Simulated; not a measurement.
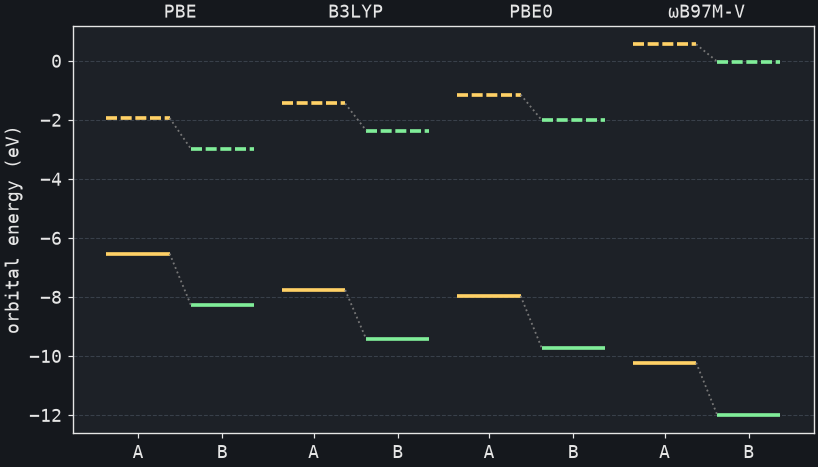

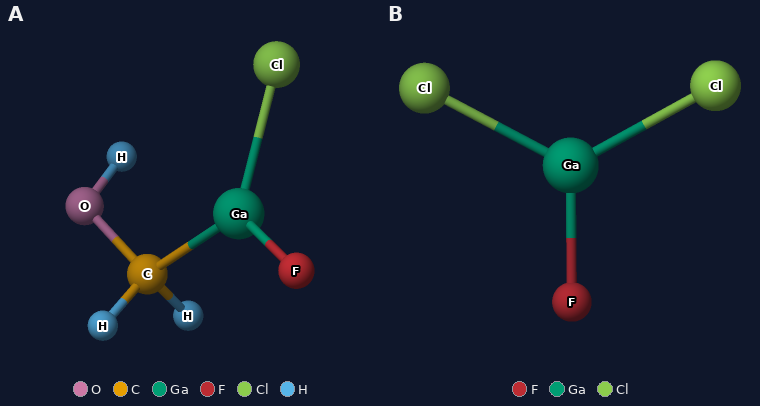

One change: A, CH₃ClFGaO (SMILES O[CH2][Ga]([F])[Cl]), becomes B, GaCl₂F (SMILES [F][Ga]([Cl])[Cl]). CH₃O (bound through C) on Ga is replaced by Cl. HOMO (solid) and LUMO (dashed) computed in def2-TZVPP at PBE0-D4/def2-TZVP geometries, both minima by their frequencies, gas phase. Empty levels above zero depend strongly on the basis.

Question: What does the change do to HOMO and LUMO?

Answer: PBE: the HOMO falls by 1.73 eV, the LUMO falls by 1.03 eV, and the separation goes from 4.59 to 5.29 eV. B3LYP: the HOMO falls by 1.67 eV, the LUMO falls by 0.92 eV, and the separation goes from 6.32 to 7.07 eV. PBE0: the HOMO falls by 1.76 eV, the LUMO falls by 0.86 eV, and the separation goes from 6.82 to 7.72 eV. ωB97M-V: the HOMO falls by 1.77 eV, the LUMO falls by 0.59 eV, and the separation goes from 10.79 to 11.97 eV.

Question: Do the functionals agree on the effect?

Answer: They agree on the direction for both levels; the HOMO shift lies between −1.77 and −1.67 eV and the LUMO shift between −1.03 and −0.59 eV, while the separations themselves differ by up to 6.7 eV between functionals.

Note: one conformer of each flexible molecule.
